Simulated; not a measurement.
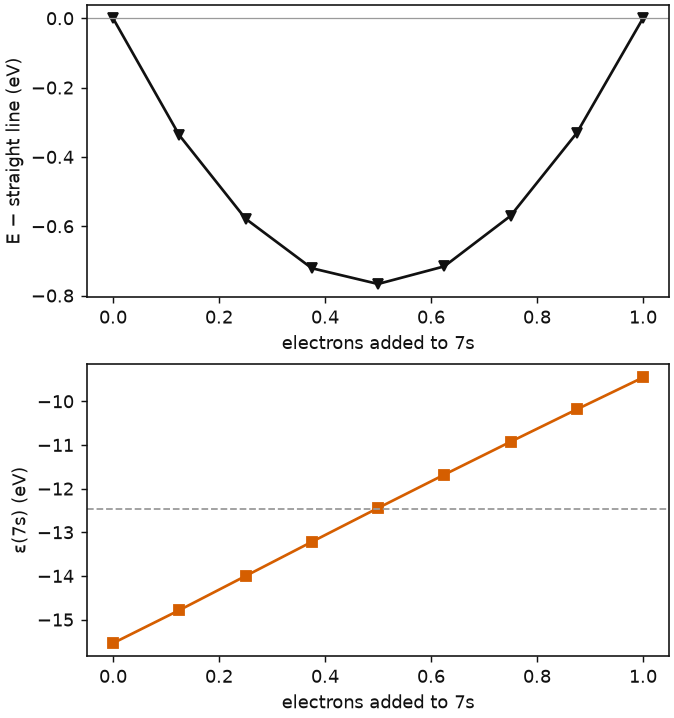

The occupation of the 7s shell is varied from Es²⁺ ([Rn] 5f11 (open shells shared over both j by 2j + 1)) to Es⁺ ([Rn] 5f11 7s1 (open shells shared over both j by 2j + 1)), with spherical fractional occupations. The plot shows the total energy less the straight line between the end points, and the eigenvalue of 7s (the dashed line is minus the energy to take the whole electron out). The values are computed.

**Was this Hartree-Fock or a semilocal functional, and how does the plot tell?**

It was a semilocal functional (LDA, GGA or meta-GGA): Dirac Kohn-Sham, PBE, spin-unpolarised, spherical densities, finite nucleus, computed with the in-house radial solver. The curve is convex (below the straight line), with the largest deviation among the points computed, −0.77 eV, at 0.5. The end points differ by 12.5 eV, the energy to take the electron out. The eigenvalue, which is the slope of the energy (Janak's theorem), moves from −15.5 eV at 0 to −9.45 eV at 1; for a straight line it would stay constant, and a parabola would sag by an eighth of this change, scaled to a whole electron, 0.76 eV. Convexity is the delocalisation error: fractional charges are too low in energy. For an s shell Hartree-Fock would as a rule bend the other way.

Timing: 9 timed runs behind this took 0.22 to 0.23 s of wall time each (median 0.22 s), on one thread (processor not recorded).
